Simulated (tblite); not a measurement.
## Frequency calculation, with input and output: C7H9NSi

- system: C7H9NSi, SMILES c1cc([SiH]2CC2)ccn1
- method: GFN2-xTB harmonic vibrations, gas phase (tblite 0.8.0)

It belongs to a series of runs on one base structure; here: H on Si replaced by 4-pyridyl.

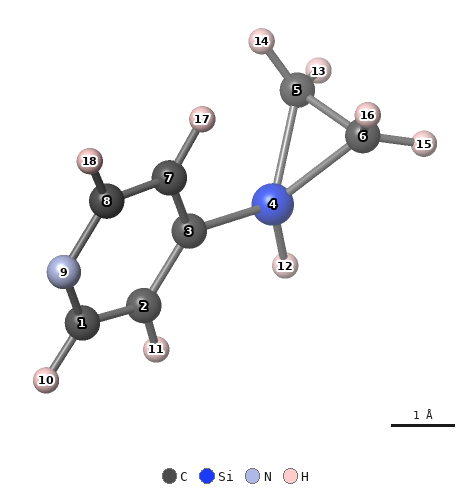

The input geometry (ball-and-stick view, seen at a tilt; atoms are numbered from 1 in the order of the input).

The input
```
{"job": {"kind": "ir", "xc": "GFN2-xTB", "basis": "xTB"}, "charge": 0, "multiplicity": 1}
C     -2.729757    -1.152043    -0.475370
C     -1.371265    -1.417445    -0.448200
C     -0.482133    -0.392394    -0.133989
Si     1.365523    -0.697266    -0.089513
C      2.521975     0.755541    -0.422927
C      2.421550     0.365985     1.055800
C     -1.034564     0.858108     0.138500
C     -2.407955     1.017991     0.082700
N     -3.244984     0.038158    -0.217304
H     -3.446170    -1.927883    -0.715238
H     -1.006289    -2.409785    -0.668375
H      1.789886    -2.048304    -0.420169
H      3.478703     0.576176    -0.890736
H      2.126262     1.725289    -0.690624
H      3.317061    -0.049679     1.493399
H      1.961883     1.092729     1.710676
H     -0.400698     1.694634     0.391049
H     -2.867789     1.976505     0.288664
```

The first line tells a small driver script what to run in tblite; the rest is the geometry in Å.

Machine: 1 CPU thread, shared host.

Run as:
```bash
OMP_NUM_THREADS=1 python <driver script> task.json out
```

What the program printed
```
mode    cm-1     km/mol
  1      41.9      0.60
  2      99.3      3.12
  3     104.5      1.56
  4     198.4      0.89
  5     244.9      3.68
  6     317.5      0.00
  7     378.2     16.15
  8     439.6      0.19
  9     479.9     91.92
 10     604.9     80.67
 11     629.0      0.91
 12     678.4     17.20
 13     688.0      4.90
 14     695.0     36.22
 15     701.8      0.02
 16     745.7     43.83
 17     768.6     21.95
 18     772.6      1.18
 19     859.8     43.68
 20     887.1      0.02
 21     914.3      0.13
 22     923.0      0.01
 23    1003.9      6.05
 24    1016.2     69.92
 25    1048.6      2.60
 26    1084.1     36.47
 27    1105.8      2.39
 28    1125.2      3.56
 29    1159.9      0.00
 30    1162.0     14.51
 31    1212.6      4.02
 32    1264.9      1.17
 33    1281.1      1.92
 34    1366.7     17.90
 35    1432.8      0.06
 36    1453.1      4.19
 37    1456.9     10.03
 38    1539.2      3.66
 39    1577.2    109.35
 40    2332.2    301.13
 41    3047.8     39.52
 42    3048.9     39.06
 43    3057.7     17.38
 44    3064.2     13.79
 45    3071.2     11.54
 46    3075.0     46.98
 47    3081.9     35.24
 48    3087.6     72.13
```

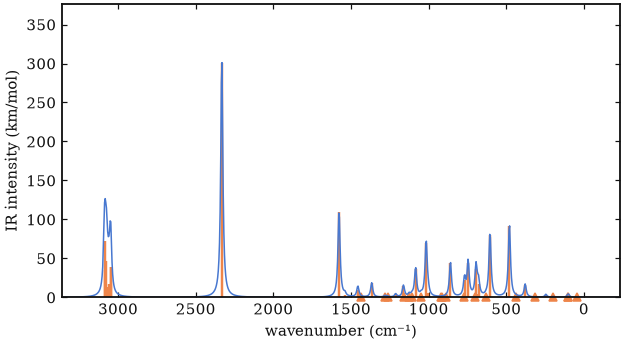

Harmonic infrared spectrum, unscaled: sticks (degenerate modes added up, dark ones marked on the axis) with a Lorentzian envelope of 16 cm⁻¹ full width, scaled to the tallest stick. 48 modes from 42 to 3088 cm⁻¹, none imaginary. The strongest line is at 2332 cm⁻¹ (301 km/mol).

Summary

| quantity | value |
| --- | --- |
| outcome | converged |
| total energy | −656.9254 eV |
| zero-point energy | 86.2450 kcal/mol |
| wall time | 1.2 s |
| peak memory | 0.18 GiB |

Hardware: one thread of Arm Neoverse N1. The machine was shared with other jobs.
